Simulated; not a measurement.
# H2Pb (model cell, started as CdI2 type), mode at Γ of 310.3i cm⁻¹, pattern of space group no. 8: energy from the parent against largest atomic shift, fitted and tested on a withheld row

System: H2Pb (model cell, started as CdI2 type), mode at Γ of 310.3i cm⁻¹, pattern of space group no. 8, 1 Pb and 2 H in the cell. Cell as run: a = 3.726, b = 3.726, c = 3.530 Å, angles 90.0, 90.0, 120.0°, 3 atoms. From the study “H2Pb (model cell, started as CdI2 type): following an unstable mode”.

Method: DFT r2SCAN, scalar-relativistic, plane waves, PAW. Settings shared by all rows: cutoff 500 eV, Methfessel-Paxton occupations, smearing width 0.15 eV. Each path keeps the symmetry of its pattern, so a lower phase may lie along a pattern not tried. Spin-orbit coupling is left out, which can matter for the heavy elements here. A phonon run warned that its eigensolver left some bands unconverged in a pass. The starting cell was built on a prototype and not taken from a measurement, so the phase need not exist.

The table, with one value held back:

```csv
largest atomic shift (Å),energy from the parent (meV/atom)
0,0.00
0.04,?
0.08,-0.74
0.14,-2.10
0.22,-4.03
0.32,-3.69
0.45,8.75
```

**Question.** Choose a law, fit it, and give the withheld energy from the parent (largest atomic shift = 0.04 Å).

**Law.** Measured from the parent, where it is zero, the energy is expanded in even powers of the amplitude, as for a mode whose two signs are alike. In symbols, E = c2 u² + c4 u⁴ + c6 u⁶, with energy from the parent in meV/atom.

**Fit.** Least squares on 5 rows gives c2 = -126.584, c4 = 929.51 and c6 = -449.397.

```csv
largest atomic shift (Å),computed,fit,computed − fit
0.08,-0.74,-0.772,0.032
0.14,-2.10,-2.127,0.027
0.22,-4.03,-4.000,-0.030
0.32,-3.69,-3.698,0.008
0.45,8.75,8.751,-0.001
```

The quadratic term is negative, so the parent is unstable along this mode; the fit's minimum lies at u = 0.268 Å, 4.46 meV/atom down.

**Prediction.** At largest atomic shift = 0.04 Å the law predicts -0.200 meV/atom. The computed value is -0.19 meV/atom, 0.010 above the prediction. The row lies between zero, where the law vanishes, and the first fitted row, so this is an interpolation. The miss is smaller than the rms residual of the fit, 0.023.

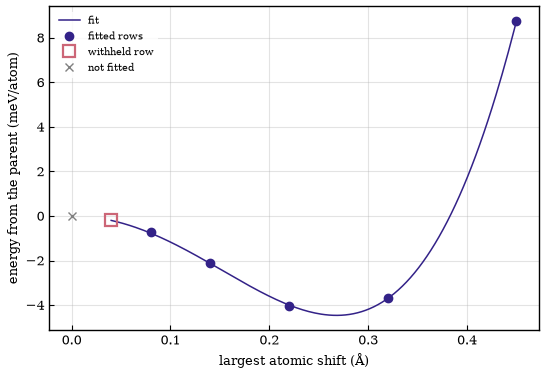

The rows, the fitted law and the withheld row.

Wall times in the study that this comes from, which may hold more runs than are used here (r2SCAN, H2Pb, 3 atoms, cutoff 500 eV):

| run | k-mesh | q-mesh | hardware | runs | wall time |
| --- | --- | --- | --- | --- | --- |
| SCF | 6×6×4 | – | 4 threads of Arm Neoverse N1, shared host | 1 | 6.5 s |
| cell relaxation | 6×6×4 | – | 4 threads of Arm Neoverse N1, overloaded host | 1 | 1.9 min |
| cell relaxation | 12×12×12 | – | 4 threads of Arm Neoverse N1, overloaded host | 2 | 63 s to 1.8 min each |
| SCF | 12×12×12 | – | 4 threads of Arm Neoverse N1, overloaded host | 3 | 16 to 48 s each |
| DFPT phonons | 12×12×12 | – | 4 threads of Arm Neoverse N1, overloaded host | 1 | 8.1 min |
| DFPT phonons | 12×12×12 | 1×1×2 | 4 threads of Arm Neoverse N1, overloaded host | 1 | 15 min |
| SCF | 12×12×12 | – | 4 threads of Arm Neoverse N1, shared host | 6 | 33 to 68 s each |

[Logs are printed without paths, hosts, clocks, repeated set-up lines and the standing remarks that a program may print on its own settings, such as how far it seeks lower states.]

[Hosts, paths, dates, database ids (printed as entryN), source tags and the programs' standing remarks are cut or masked in the printed files.]
